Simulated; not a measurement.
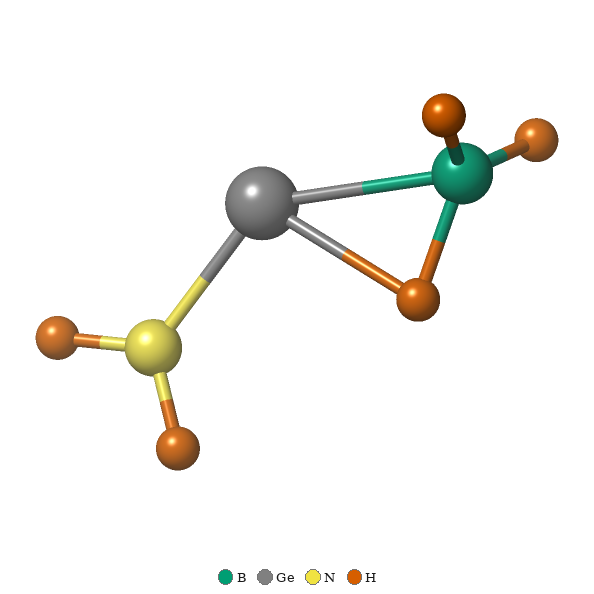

The species has charge +1 and is a spin singlet. The geometry was computed by an optimisation with PBE0-D4/def2-TZVP. No frequency run is at hand to confirm it as a minimum. Method: RKS PBE0-D4/def2-TZVPP.

Question: What is the LUMO energy (Kohn–Sham orbital)?

Answer: −8.58 eV.

Question: What is the HOMO energy (Kohn–Sham orbital)?

Answer: −14.57 eV.

Question: What is the dispersion correction?

Answer: −8.8 kJ/mol.

Cost: the PBE0-D4/def2-TZVPP run behind this (8 atoms in its input) took 4.3 s (wall time) on 2 threads of Arm Neoverse N1. The host was shared with other jobs. The program was a development build.
